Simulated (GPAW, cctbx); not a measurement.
# Where the spherical-atom model fails for CoSi

CoSi, cubic, space group P2₁3 (No. 198), with a = 4.437 Å. X-ray intensities were simulated from a density by PBE in GPAW (a 450 eV cutoff and 5 × 5 × 5 k-points), with known thermal motion and noise (60,000 counts for the strongest reflection, and 0.5 % on top), and then refined in cctbx with spherical atoms, as is usual. The goodness of fit tells how far the misfit exceeds the noise, for three ranges of the data; d is the spacing of the reflecting planes.

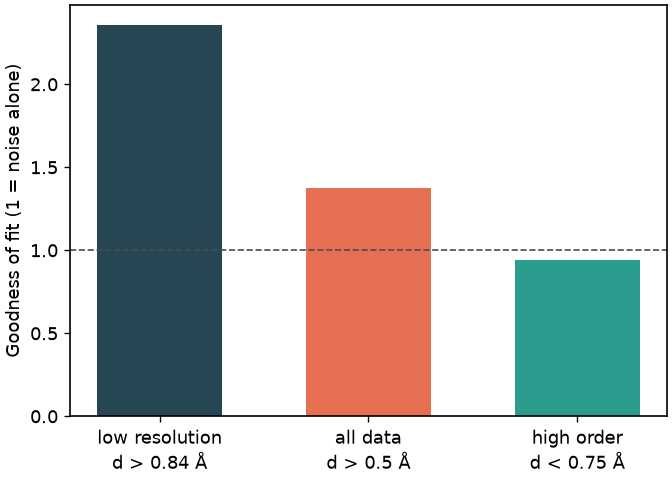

With the low-resolution data alone the goodness of fit is 2.4, with the high-order data 0.9. The shared and shifted outer electrons show at low angles; at high angles the cores do nearly all of the scattering, and they stay spherical. In all three fits the displacement parameters stay within 5 % or three standard uncertainties of the true ones.

Run times and hardware (CoSi), on shared hosts:

| program | run | level | atoms | k-mesh | cutoff | hardware | runs | wall time |
| --- | --- | --- | --- | --- | --- | --- | --- | --- |
| GPAW | SCF and density | PBE, spin-polarised | 8 | 5×5×5 | 450 eV | 8 MPI ranks of Arm Neoverse N1 | 1 | 37 s |
| cctbx | simulated reflections | – | – | – | – | 1 thread of Arm Neoverse N1 | 1 | 0.5 s |
| cctbx | refinement | – | – | – | – | 1 thread of Arm Neoverse N1 | 3 | 0.66 to 0.69 s each |

Each time is that of one step. Some steps read the files of earlier runs, which need not all be listed here.
